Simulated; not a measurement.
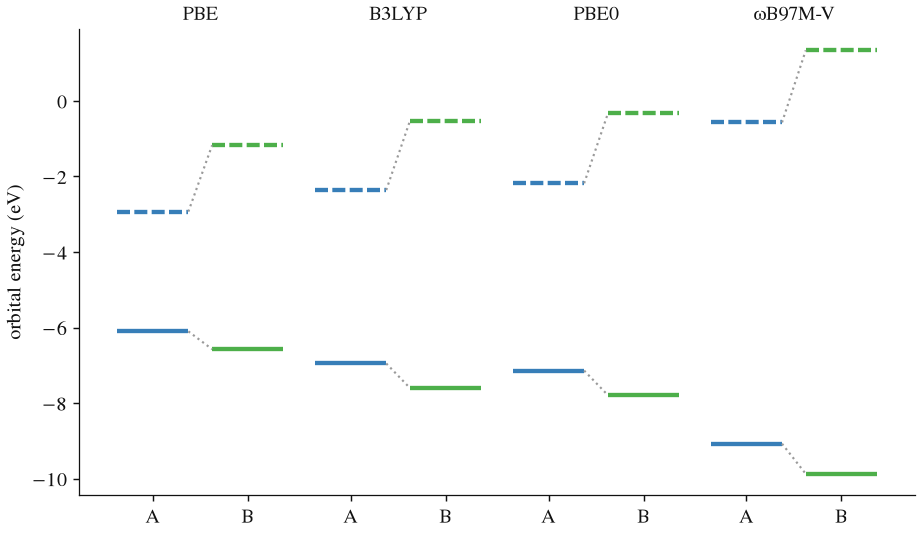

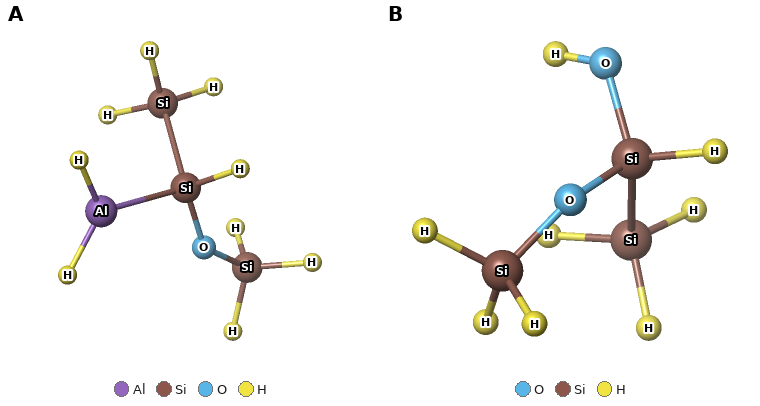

One change: A, AlSi₃H₉O (SMILES [AlH2][Si@H]([SiH3])O[SiH3]), becomes B, Si₃H₈O₂ (SMILES O[Si@H]([SiH3])O[SiH3]). AlH₂ on Si is replaced by OH. HOMO (solid) and LUMO (dashed) computed in def2-TZVPP at PBE0-D4/def2-TZVP geometries, both minima by their frequencies, gas phase. Empty levels above zero depend strongly on the basis.

> What does the change do to HOMO and LUMO?

PBE: the HOMO falls by 0.47 eV, the LUMO rises by 1.76 eV, and the separation goes from 3.17 to 5.40 eV. B3LYP: the HOMO falls by 0.65 eV, the LUMO rises by 1.84 eV, and the separation goes from 4.59 to 7.08 eV. PBE0: the HOMO falls by 0.65 eV, the LUMO rises by 1.85 eV, and the separation goes from 4.96 to 7.46 eV. ωB97M-V: the HOMO falls by 0.80 eV, the LUMO rises by 1.91 eV, and the separation goes from 8.51 to 11.21 eV.

> Do the functionals agree on the effect?

They agree on the direction for both levels; the HOMO shift lies between −0.80 and −0.47 eV and the LUMO shift between 1.76 and 1.91 eV, while the separations themselves differ by up to 5.8 eV between functionals.

Known limits of this run: one conformer of each flexible molecule.
